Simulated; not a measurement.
## Frequency calculation, with input and output: BCl₂

- system: BCl₂, multiplicity 2
- method: CCSD(T)/pcseg-1, UHF

The geometry was optimised with CCSD(T)/pcseg-1. Figures and captions count atoms from 1; the log counts them from 0 in places.

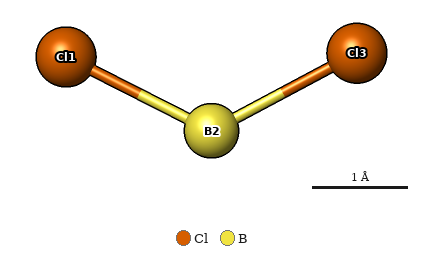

Figure 1. The structure (ball-and-stick view, seen on its broad side; atoms are numbered from 1 in the order of the input). Bond lengths as drawn: B–Cl 1.74 Å.

The input
```yaml
crystal:
  periodic: [false, false, false]
  atoms:
    - {symbol: Cl, position_ang: [0.370904, -1.546792, -0.003381]}
    - {symbol: B, position_ang: [-0.418792, -0.028478, -0.300415]}
    - {symbol: Cl, position_ang: [0.057969, 1.494985, 0.384355]}
basis:
  gaussian:
    orbitals: pcseg-1.json
magnetization:
  spin_polarized: true
  initial_magnetization: 1
correlation:
  method: ccsd_t
scf:
  omitted_lower_state_checks: [cluster_reference]
phonons:
  amplitude: 0.005
  temperatures: {t_min: 300, t_max: 1500, t_step: 300}
```

Hardware: 1 thread of Arm Neoverse N1, 24 GiB of memory available, shared host.

Launch command:
```bash
dft run run.yaml --threads 1 --pin off --max-ram 2610MiB --events-out events.jsonl --progress --plain --runs-dir runs
```

The program's output
```
Functional definition: HF
  name "HF"
  exchange = exact_x
  correlation = 0
these checks for a lower state are left out or cut short: cluster_reference
542 factors; integrals over basis functions are off by at most 1.5e-4 eV
mean field evaluation 1: about -25675.8709 eV, gradient 1.2e1 eV
mean field evaluation 2: about -25675.8751 eV, gradient 1.2e1 eV
mean field evaluation 4: about -25677.2604 eV, gradient 2.3e0 eV
mean field evaluation 8: about -25677.3710 eV, gradient 1.1e-4 eV
mean field -25677.37108522 eV, -943.6259826348 hartree, gradient 1.7e-6 eV, S^2 0.754597; 0 other end points of the search recorded, 0 dependent functions left out
11 core orbitals not correlated: weight in the atoms' cores, before any rotation towards them, 1.000 or more for the frozen orbitals, at most 0.000 for the correlated occupied ones
reference -25677.37108522 eV, -943.6259826348 hartree; 9, 8 occupied and 30, 31 virtual orbitals, 542 factors
second order -8.67060379 eV of doubles, -0.00000000 eV of singles
cycle   1  -9.16903127 eV  change   -5.0e-1 eV  update   7.2e-2
cycle   2  -9.35972665 eV  change   -1.9e-1 eV  update   2.2e-2
cycle   3  -9.41357668 eV  change   -5.4e-2 eV  update   1.4e-2
cycle   4  -9.41022919 eV  change    3.3e-3 eV  update   4.4e-3
cycle   5  -9.40937291 eV  change    8.6e-4 eV  update   1.4e-3
cycle   6  -9.40961005 eV  change   -2.4e-4 eV  update   4.5e-4
cycle   7  -9.40972860 eV  change   -1.2e-4 eV  update   1.9e-4
cycle   8  -9.40975458 eV  change   -2.6e-5 eV  update   5.4e-5
cycle   9  -9.40975328 eV  change    1.3e-6 eV  update   1.6e-5
cycle  10  -9.40975592 eV  change   -2.6e-6 eV  update   4.7e-6
cycle  11  -9.40975636 eV  change   -4.4e-7 eV  update   1.7e-6
cycle  12  -9.40975597 eV  change    3.9e-7 eV  update   5.9e-7
perturbative correction -0.26596388 eV, -0.0097739925 hartree
the calculation of the forces begins
mean field evaluation 16: about -25677.3711 eV, gradient 1.7e-6 eV
these checks for a lower state are left out or cut short: starts, cluster_reference, orbital_swaps, neighbouring_geometries, increment
542 factors; integrals over basis functions are off by at most 1.5e-4 eV
mean field -25677.37100539 eV, -943.6259797010 hartree, gradient 1.8e-6 eV, S^2 0.754598; 0 other end points of the search recorded, 0 dependent functions left out
[... from here on the field's lines of each further geometry are left out, up to the last ...]
11 core orbitals not correlated: weight in the atoms' cores, before any rotation towards them, 1.000 or more for the frozen orbitals, at most 0.000 for the correlated occupied ones
reference -25677.37110925 eV, -943.6259835178 hartree; 9, 8 occupied and 30, 31 virtual orbitals, 542 factors
second order -8.67105408 eV of doubles, -0.00000000 eV of singles
cycle   1  -9.16935651 eV  change   -5.0e-1 eV  update   7.2e-2
cycle   2  -9.35991423 eV  change   -1.9e-1 eV  update   2.2e-2
cycle   3  -9.41361624 eV  change   -5.4e-2 eV  update   1.4e-2
cycle   4  -9.41026806 eV  change    3.3e-3 eV  update   4.4e-3
cycle   5  -9.40941329 eV  change    8.5e-4 eV  update   1.4e-3
cycle   6  -9.40964829 eV  change   -2.4e-4 eV  update   4.5e-4
cycle   7  -9.40976641 eV  change   -1.2e-4 eV  update   1.9e-4
cycle   8  -9.40979218 eV  change   -2.6e-5 eV  update   5.3e-5
cycle   9  -9.40979097 eV  change    1.2e-6 eV  update   1.6e-5
cycle  10  -9.40979348 eV  change   -2.5e-6 eV  update   4.7e-6
cycle  11  -9.40979396 eV  change   -4.8e-7 eV  update   1.7e-6
cycle  12  -9.40979355 eV  change    4.1e-7 eV  update   5.9e-7
perturbative correction -0.26577793 eV, -0.0097671587 hartree
the calculation of the forces begins
these checks for a lower state are left out or cut short: starts, cluster_reference, orbital_swaps, neighbouring_geometries, increment
542 factors; integrals over basis functions are off by at most 1.5e-4 eV
mean field evaluation 128: about -25677.3660 eV, gradient 1.4e-4 eV
mean field -25677.37080088 eV, -943.6259721852 hartree, gradient 1.7e-6 eV, S^2 0.754601; 0 other end points of the search recorded, 0 dependent functions left out
11 core orbitals not correlated: weight in the atoms' cores, before any rotation towards them, 1.000 or more for the frozen orbitals, at most 0.000 for the correlated occupied ones
reference -25677.37080088 eV, -943.6259721852 hartree; 9, 8 occupied and 30, 31 virtual orbitals, 542 factors
second order -8.67016313 eV of doubles, -0.00000000 eV of singles
cycle   1  -9.16871334 eV  change   -5.0e-1 eV  update   7.2e-2
cycle   2  -9.35954727 eV  change   -1.9e-1 eV  update   2.2e-2
cycle   3  -9.41354541 eV  change   -5.4e-2 eV  update   1.4e-2
cycle   4  -9.41019889 eV  change    3.3e-3 eV  update   4.4e-3
cycle   5  -9.40934087 eV  change    8.6e-4 eV  update   1.4e-3
cycle   6  -9.40958006 eV  change   -2.4e-4 eV  update   4.5e-4
cycle   7  -9.40969903 eV  change   -1.2e-4 eV  update   1.9e-4
cycle   8  -9.40972524 eV  change   -2.6e-5 eV  update   5.4e-5
cycle   9  -9.40972396 eV  change    1.3e-6 eV  update   1.6e-5
cycle  10  -9.40972651 eV  change   -2.5e-6 eV  update   4.8e-6
cycle  11  -9.40972708 eV  change   -5.8e-7 eV  update   1.7e-6
cycle  12  -9.40972661 eV  change    4.8e-7 eV  update   6.1e-7
perturbative correction -0.26615170 eV, -0.0097808945 hartree
the calculation of the forces begins
Total energy: -25687.04680508 eV, -943.9815587812 hartree
Atom 0 at     0.370904    -1.546792    -0.003381 Å, force    -0.000257     0.000196    -0.000159 eV/Å
Atom 1 at    -0.418792    -0.028478    -0.300415 Å, force     0.000514     0.000131     0.000426 eV/Å
Atom 2 at     0.057969     1.494985     0.384355 Å, force    -0.000257    -0.000328    -0.000267 eV/Å
Dipole moment:     0.019188     0.000070     0.014873 e Å
Vibrations: 289.06 722.04 1002.55 cm⁻¹, zero-point energy 0.124830 eV
Checks for a lower state left out: cluster_reference
```

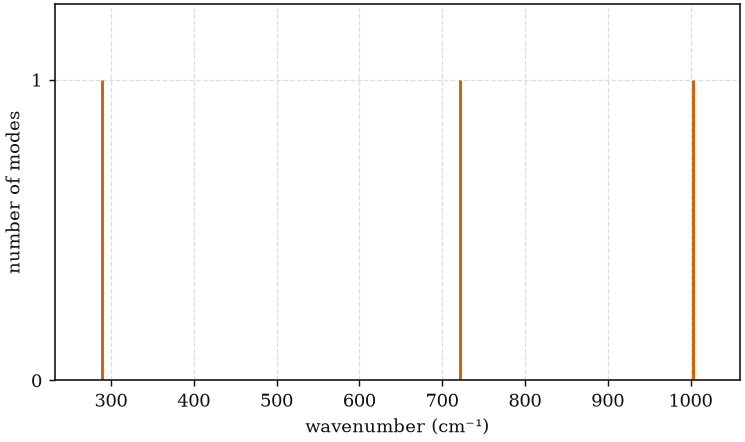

Figure 2. Harmonic vibrational wavenumbers from the force constants; neighbouring modes closer than 3 cm⁻¹ are counted in one stick. 3 modes from 289 to 1003 cm⁻¹, none imaginary.

Summary

| quantity | value |
| --- | --- |
| outcome | converged |
| total energy | −943.981559 hartree |
| SCF energy | −943.625983 hartree |
| MP2 energy | −943.944621 hartree |
| CCSD energy | −943.971785 hartree |
| correlation energy | −0.355576 hartree |
| (T) correction | −0.009774 hartree |
| basis functions | 50 |
| largest force | 0.001 eV/Å |
| T1 diagnostic | 0.015 |
| ⟨S²⟩ | 0.755 |
| SCF solution under orbital rotations | stable |
| zero-point energy | 0.004587 hartree |
| wavenumbers, lowest and highest | 289 and 1003 cm⁻¹ |
| wall time | 2 min |
| peak memory | 0.19 GiB |
